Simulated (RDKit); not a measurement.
Run report: C₃H₇NSi, geometry relaxation

The run: geometry relaxation of C₃H₇NSi. Method and program: UFF (RDKit 2026.09.1).

The geometry comes from this level: PBE0-D4/def2-TZVP.

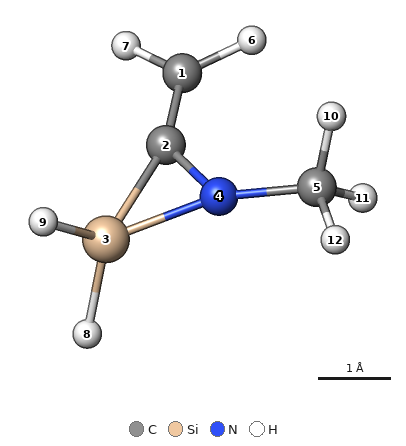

Fig. 1: The input geometry (ball-and-stick view, seen at a tilt; atoms are numbered from 1 in the order of the input). Bond lengths as drawn: C–C 1.33 Å, C–H 1.08 to 1.10 Å, C–N 1.39 to 1.43 Å, C–Si 1.81 Å, H–Si 1.48 Å and N–Si 1.70 Å.

Input (run.py):
```python
import json
import numpy as np
from rdkit import Chem
from rdkit.Chem import AllChem

m = Chem.MolFromMolFile("mol.sdf", removeHs=False)
symbols = [a.GetSymbol() for a in m.GetAtoms()]
start = m.GetConformer().GetPositions().copy()

ff = AllChem.UFFGetMoleculeForceField(m)
e0 = ff.CalcEnergy()
print(f"start   E = {e0:.5f} kcal/mol")
path, flag, n = [], 1, 0
while flag and n < 2000:
    flag = ff.Minimize(maxIts=20, forceTol=0.0001)
    n += 20
    path.append((n, ff.CalcEnergy(), m.GetConformer().GetPositions().tolist()))
    print(f"{n:5d}   E = {path[-1][1]:.5f} kcal/mol")
print("converged" if flag == 0 else "iteration limit reached")
final = m.GetConformer().GetPositions()
for a, p in zip(symbols, final):
    print(f"{a:<2} {p[0]:11.5f} {p[1]:11.5f} {p[2]:11.5f}")
print(f"energy gained {e0 - path[-1][1]:.4f} kcal/mol")
json.dump(dict(symbols=symbols, start=start.tolist(), start_energy=e0, energy=path[-1][1], final=final.tolist(), path=path, success=flag == 0), open("results.json", "w"))
```

File mol.sdf:
```

     RDKit          3D

 12 12  0  0  0  0  0  0  0  0999 V2000
    0.3905    0.7950    1.7569 C   0  0  0  0  0  0  0  0  0  0  0  0
    0.0883   -0.1578    0.8796 C   0  0  0  0  0  0  0  0  0  0  0  0
   -0.3305   -1.7728    0.1741 Si  0  0  0  0  0  4  0  0  0  0  0  0
   -0.0960   -0.2230   -0.4928 N   0  0  0  0  0  0  0  0  0  0  0  0
   -0.0141    0.8131   -1.4729 C   0  0  0  0  0  0  0  0  0  0  0  0
    0.5602    1.8206    1.4447 H   0  0  0  0  0  0  0  0  0  0  0  0
    0.4745    0.5651    2.8097 H   0  0  0  0  0  0  0  0  0  0  0  0
   -1.6989   -2.3422    0.2220 H   0  0  0  0  0  0  0  0  0  0  0  0
    0.6784   -2.8299   -0.0778 H   0  0  0  0  0  0  0  0  0  0  0  0
    0.9852    1.2635   -1.4826 H   0  0  0  0  0  0  0  0  0  0  0  0
   -0.7403    1.6072   -1.2638 H   0  0  0  0  0  0  0  0  0  0  0  0
   -0.2205    0.4062   -2.4631 H   0  0  0  0  0  0  0  0  0  0  0  0
  2  1  2  0
  3  2  1  0
  4  3  1  0
  4  2  1  0
  5  4  1  0
  6  1  1  0
  7  1  1  0
  8  3  1  0
  9  3  1  0
 10  5  1  0
 11  5  1  0
 12  5  1  0
M  END
$$$$
```

Launched with:
```bash
python run.py
```

Log:
```
start   E = 154.94609 kcal/mol
   20   E = 101.75856 kcal/mol
   40   E = 100.42870 kcal/mol
   60   E = 100.41588 kcal/mol
   80   E = 100.41570 kcal/mol
  100   E = 100.41570 kcal/mol
converged
C      0.39196     0.58686     2.10572
C      0.11981    -0.05744     0.98239
Si    -0.27402    -1.52528     0.20889
N     -0.06747    -0.02271    -0.55142
C     -0.06715     0.74984    -1.77849
H      0.60267     1.64715     2.08217
H      0.40384     0.05430     3.04695
H     -1.69242    -1.90770     0.26751
H      0.86038    -2.42228    -0.05584
H      0.93519     1.19999    -1.93092
H     -0.82702     1.55492    -1.70791
H     -0.30897     0.08735    -2.63506
energy gained 54.5304 kcal/mol
```

Trajectory as extended XYZ (Å, eV, eV/Å), 5 frames, from step=20 to step=100:
```
12
Properties=species:S:1:pos:R:3 step=20 energy=4.41267
C     0.3863    0.5846    2.0941
C     0.1182   -0.0693    0.9615
Si   -0.3010   -1.5259    0.1707
N    -0.0646   -0.0264   -0.5579
C    -0.0605    0.7578   -1.7709
H     0.6038    1.6446    2.0910
H     0.4142    0.1010    3.0349
H    -1.6786   -1.9391    0.2873
H     0.8462   -2.4551   -0.0362
H     0.9396    1.2104   -1.9105
H    -0.8273    1.5660   -1.6983
H    -0.2995    0.0963   -2.6316
12
Properties=species:S:1:pos:R:3 step=40 energy=4.35500
C     0.3927    0.5872    2.1034
C     0.1182   -0.0609    0.9820
Si   -0.2747   -1.5285    0.2062
N    -0.0690   -0.0242   -0.5516
C    -0.0663    0.7519   -1.7762
H     0.6009    1.6500    2.0716
H     0.4057    0.0569    3.0480
H    -1.6928   -1.9106    0.2709
H     0.8587   -2.4272   -0.0552
H     0.9349    1.2035   -1.9259
H    -0.8259    1.5549   -1.7060
H    -0.3056    0.0920   -2.6332
12
Properties=species:S:1:pos:R:3 step=60 energy=4.35445
C     0.3920    0.5870    2.1056
C     0.1200   -0.0575    0.9823
Si   -0.2742   -1.5254    0.2087
N    -0.0674   -0.0227   -0.5515
C    -0.0673    0.7501   -1.7786
H     0.6029    1.6474    2.0817
H     0.4042    0.0543    3.0469
H    -1.6929   -1.9080    0.2679
H     0.8600   -2.4228   -0.0557
H     0.9350    1.2008   -1.9299
H    -0.8275    1.5546   -1.7080
H    -0.3080    0.0873   -2.6353
12
Properties=species:S:1:pos:R:3 step=80 energy=4.35444
C     0.3920    0.5868    2.1057
C     0.1198   -0.0575    0.9824
Si   -0.2741   -1.5253    0.2089
N    -0.0675   -0.0227   -0.5514
C    -0.0671    0.7499   -1.7785
H     0.6027    1.6471    2.0820
H     0.4039    0.0543    3.0469
H    -1.6925   -1.9077    0.2676
H     0.8603   -2.4223   -0.0558
H     0.9351    1.2003   -1.9307
H    -0.8272    1.5548   -1.7080
H    -0.3086    0.0873   -2.6351
12
Properties=species:S:1:pos:R:3 step=100 energy=4.35444
C     0.3920    0.5869    2.1057
C     0.1198   -0.0574    0.9824
Si   -0.2740   -1.5253    0.2089
N    -0.0675   -0.0227   -0.5514
C    -0.0672    0.7498   -1.7785
H     0.6027    1.6471    2.0822
H     0.4038    0.0543    3.0469
H    -1.6924   -1.9077    0.2675
H     0.8604   -2.4223   -0.0558
H     0.9352    1.2000   -1.9309
H    -0.8270    1.5549   -1.7079
H    -0.3090    0.0873   -2.6351
```

Summary:

```json
{"quantity": "outcome", "value": "converged"}
{"quantity": "total energy", "value": "0.160023 hartree"}
{"quantity": "hardware", "value": "1 thread of Intel Xeon @ 2.50GHz (Skylake/Cascade Lake), 12 GiB of memory available, shared host"}
{"quantity": "peak memory", "value": "0.073 GiB"}
```

Cost: the RDKit run behind this (12 atoms in its input) took 0.3 s of wall time on one thread of Intel Xeon Platinum 8175M (Skylake/Cascade Lake). The machine was shared with other jobs.
